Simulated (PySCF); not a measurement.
C$_{3}$H$_{7}$N

| atom | x (Å) | y (Å) | z (Å) |
| --- | --- | --- | --- |
| C | 1.3738 | 0.0096 | -0.0931 |
| C | -0.0067 | -0.2663 | 0.4503 |
| C | -1.2206 | -0.2629 | -0.4645 |
| N | -0.9756 | 0.7362 | 0.4762 |
| H | 1.8734 | -0.9201 | -0.4088 |
| H | 2.0076 | 0.4829 | 0.6742 |
| H | 1.3201 | 0.6925 | -0.9546 |
| H | -0.0213 | -1.0148 | 1.2648 |
| H | -2.0196 | -1.0020 | -0.2817 |
| H | -1.0492 | -0.0598 | -1.5358 |
| H | -1.2820 | 1.6046 | 0.8730 |

Geometry: PBE0-D3(BJ)/def2-SVP.

Method: PySCF 2.14.0, PBE0/pcSseg-2, SCF density, gas phase, non-relativistic.

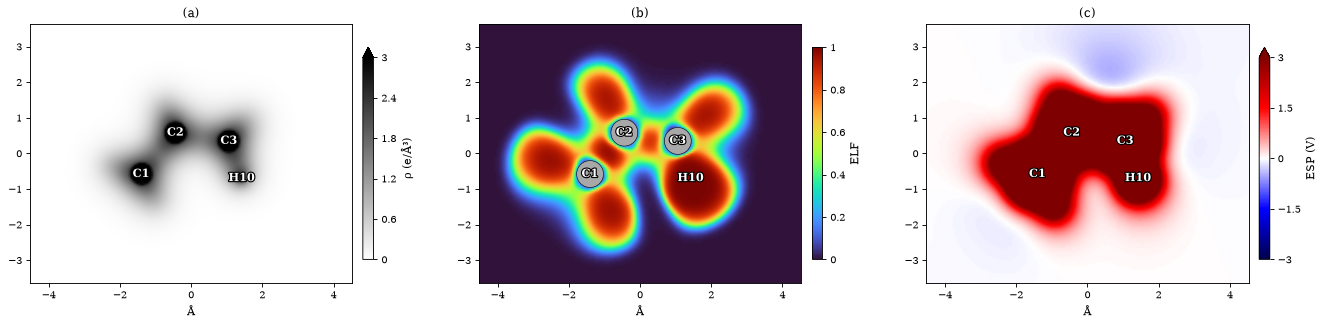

Figure 1. (a) electron density; (b) ELF; (c) electrostatic potential on the plane of atoms C1, C2 and C3. Grey discs cover the atomic cores in the ELF map.

> Describe what can be read from this map.

- Atoms in the plane: C and H.
- C–C (1.51 Å): ρ is about 1.7 e/Å³ halfway; the ELF peaks at about 0.95 between the atoms (localised, covalent bonding).
- C–H (1.10 Å): ρ is about 2 e/Å³ halfway; the ELF climbs to about 1 towards the hydrogen, as it does in any bond to H: a covalent bond by its length.
- In this plane, outside the dense part of the molecule, the potential is most negative (−0.5 V) near N4, which lies off the plane.

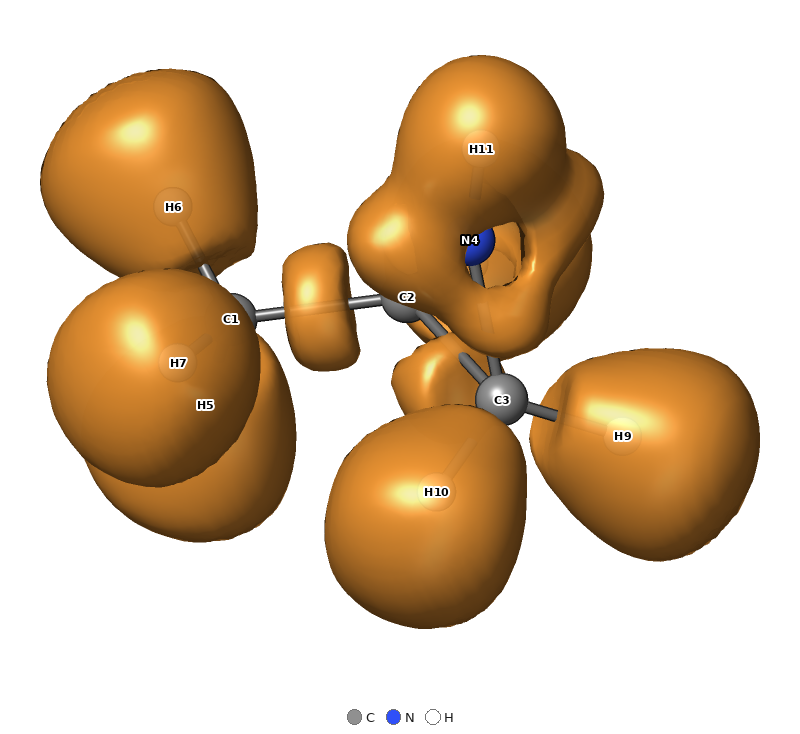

Figure 2. Isosurface of the ELF at 0.75 (orange), seen at a tilt. Only the valence region is drawn (cores and ρ < 0.01 e/Å³ removed).

> Describe the localisation domains.

The surface consists of two regions between bonded C–C atoms (shared pairs), six regions around hydrogen nuclei and one joined region spread over several atoms (H, N), in which their bonds and any lone pairs are merged. Profiles from the grid: C–N (1.39 Å): the ELF peaks at about 0.85 between the atoms (a covalent bond).

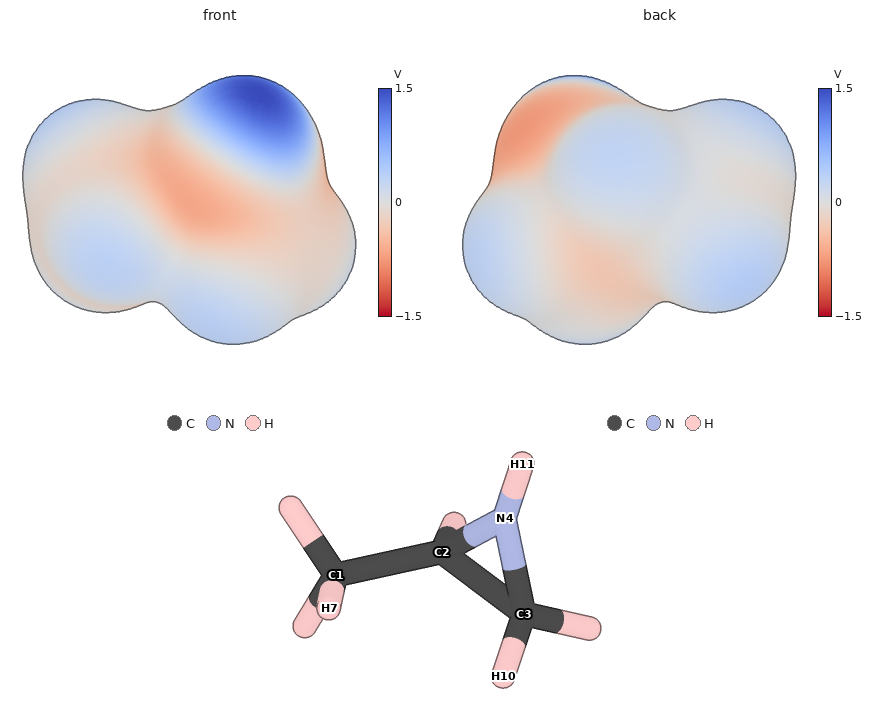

Figure 3. The electrostatic potential painted on the density surface at 0.001 e/bohr³, seen from the front and from behind; red is negative and blue positive. The bare structure is drawn below in the same view.

> Describe the electrostatic potential map.

The most negative region (about −0.7 V, or −16 kcal/mol for a unit charge) lies over N4, the most positive (about +1.5 V, or +35 kcal/mol for a unit charge) over H11.

> How polar is the molecule by this calculation?

Its dipole moment is 0.33 D.

The PBE0/pcSseg-2 NMR shielding run behind this (11 atoms in its input) needed 23 s of wall time on one thread of Arm Neoverse V1, with a peak memory of 0.88 GiB. The host was shared, so the time is rough.
